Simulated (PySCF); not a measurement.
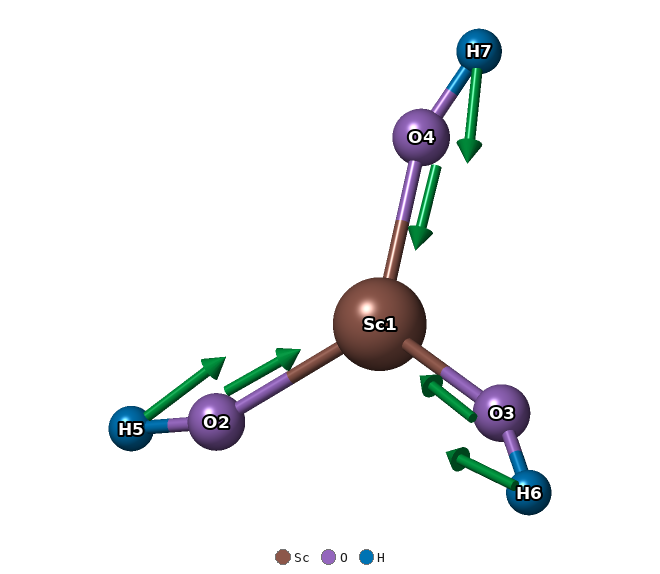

The arrows show one normal mode. Charge 0, singlet. Harmonic vibrations computed with RKS-based PBE0, Sc def2-SVP, O def2-SVP, H def2-SVP; non-relativistic; density fitting (PySCF 2.14.0) at a stationary point of the same level.

What kind of motion is it?

Answer. Mostly in-phase stretching of 3 Sc–O bonds.

Estimate its harmonic wavenumber.

Answer. 676 cm⁻¹, symmetry a' in C3h, infrared intensity 0.0 km/mol; it is mode 10 of 15 counted from the lowest.

The search tried a few shapes and spins; others may lie lower.

Timing: the PySCF run behind this (7 atoms in its input) took 69 s (wall time) on 2 threads of Arm Neoverse N1. The host was shared, so the time is rough.
